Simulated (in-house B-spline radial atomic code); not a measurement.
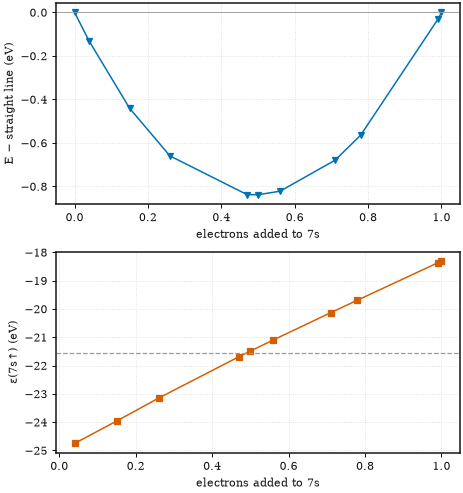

The occupation of the 7s shell is varied from Lr³⁺ ([Rn] 5f14) to Lr²⁺ ([Rn] 5f14 7s1 (high spin)), with spherical fractional occupations. The plot shows the total energy less the straight line between the end points, and the eigenvalue of 7s↑ (the dashed line is minus the energy to take the whole electron out). The values are computed.

**Was this Hartree-Fock or a semilocal functional, and how does the plot tell?**

It was a semilocal functional (LDA, GGA or meta-GGA): scalar-relativistic (spin-free one-electron X2C) TPSS, spin-polarised, spherical fractional occupations, Fermi nucleus, basis-set limit, computed with an in-house B-spline radial code. The curve is convex (below the straight line), with the largest deviation among the points computed, −0.84 eV, at 0.5. The end points differ by 21.6 eV, the energy to take the electron out. The eigenvalue, which is the slope of the energy (Janak's theorem), moves from −24.8 eV at 0.04 to −18.3 eV at 1; for a straight line it would stay constant, and a parabola would sag by an eighth of this change, scaled to a whole electron, 0.84 eV. Convexity is the delocalisation error: fractional charges are too low in energy. For an s shell Hartree-Fock would as a rule bend the other way.

Timing: 11 timed runs behind this needed 0.83 to 1.1 s of wall time each (median 0.88 s), on one thread (processor not recorded).
